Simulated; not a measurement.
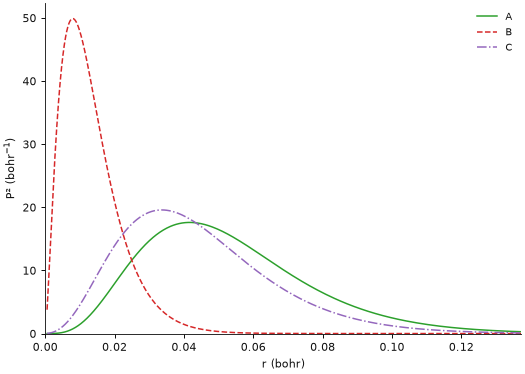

System: the Np⁸⁸⁺ ion, configuration [He] 2s2 2p1 (open shells shared over both j by 2j + 1). Level of theory: Dirac Kohn-Sham, PBE, spin-unpolarised, spherical densities, point nucleus. Computed with the in-house radial solver.

The plot shows the radial probability densities P² (large components) of 1s, 2p1/2 and 2p3/2.

> Which curve belongs to which orbital?

A is 2p3/2; B is 1s; C is 2p1/2. 1s: outer maximum at 0.00794 bohr, ⟨r⟩ = 0.0134 bohr, 0 nodes, eigenvalue −131.0 keV; 2p1/2: outer maximum at 0.0330 bohr, ⟨r⟩ = 0.0432 bohr, 0 nodes, eigenvalue −32.38 keV; 2p3/2: outer maximum at 0.0416 bohr, ⟨r⟩ = 0.0528 bohr, 0 nodes, eigenvalue −27.97 keV.

Run time: the run behind this took 0.04 s (wall time) on one thread (processor not recorded).
